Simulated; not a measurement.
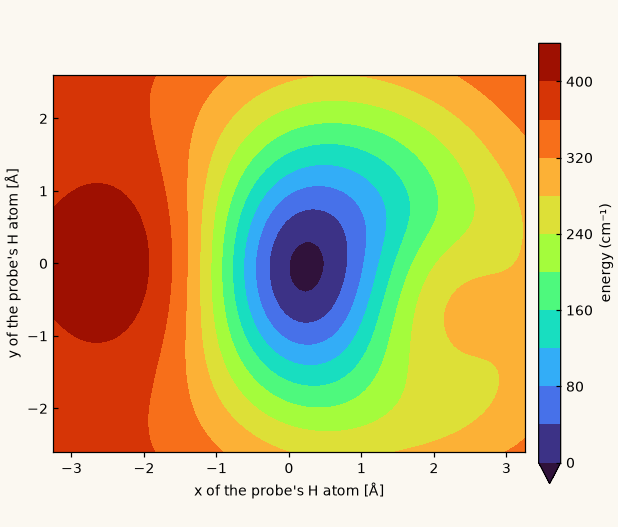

Energy landscape of CH₃LiO (SMILES [Li][O]C) with the probe H2. 
- The probe is moved over a plane parallel to the molecule's main plane, 2.89 Å above it.
- First axis: x of the probe's H atom. Second axis: y of the probe's H atom.
- Nothing is relaxed (molecule and probe rigid, the probe upright with H nearest the plane).
- The grid has 11 × 9 points.
- Points are written as (first, second).
- Energies are in cm⁻¹, from the lowest grid point.
- Level of theory: RKS wB97M-V/def2-SVPD.

The picture shows filled contours. Between grid points the surface is interpolated. 

### Describe this landscape.

The lowest grid point is at (0.00 Å, 0.00 Å). The bottom of the well lies between grid points, at about (0.23 Å, −0.04 Å), about 11 cm⁻¹ lower on the interpolated surface. No other kind of well shows on this grid. The highest grid point, (−2.60 Å, 0.00 Å), lies 422 cm⁻¹ above the lowest. Fitted over the points near the minimum, the curvatures are about 0.022 and 0.045 eV/Å² along the soft and the stiff direction.

Each point was launched as `dft run input.yaml --threads 1 --pin off --max-ram 2560MiB --backend cpu --events-out ev --progress --plain --runs-dir out`. The whole map (99 points run) took 11 min on 1 thread of Intel(R) Xeon(R) Platinum 8488C (Sapphire Rapids), with other jobs on the host.
